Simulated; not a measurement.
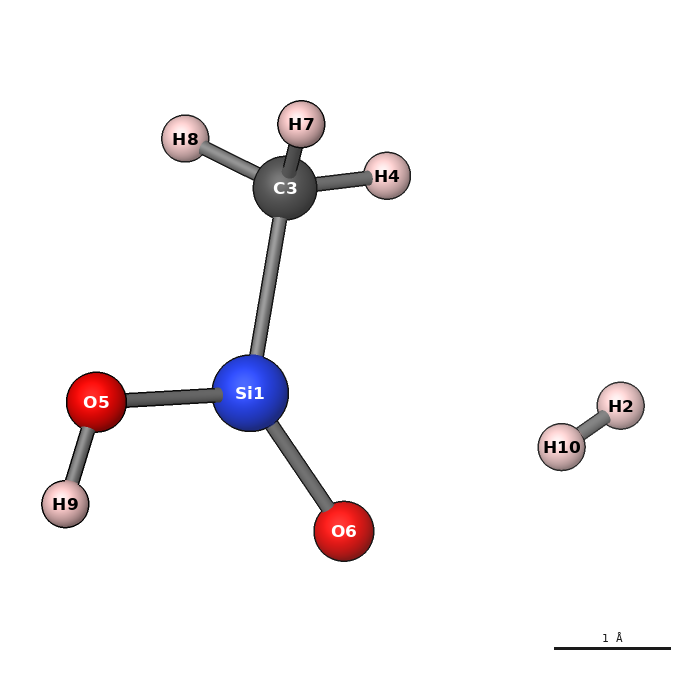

Numbered structure. The geometry was computed by an optimisation with PBE0-D4/def2-TZVP.

Which atoms are bonded, and how long are the bonds?

```tsv
bond	length (Å)
Si1–C3	1.840
Si1–O5	1.624
Si1–O6	1.516
H2–H10	0.750
C3–H4	1.089
C3–H7	1.093
C3–H8	1.092
O5–H9	0.962
```

Time and hardware: the PBE0-D4/def2-TZVP run behind this (10 atoms in its input) took 69 s of wall time on 4 threads of Arm Neoverse V2. The host was shared with other jobs. The program was a development build.
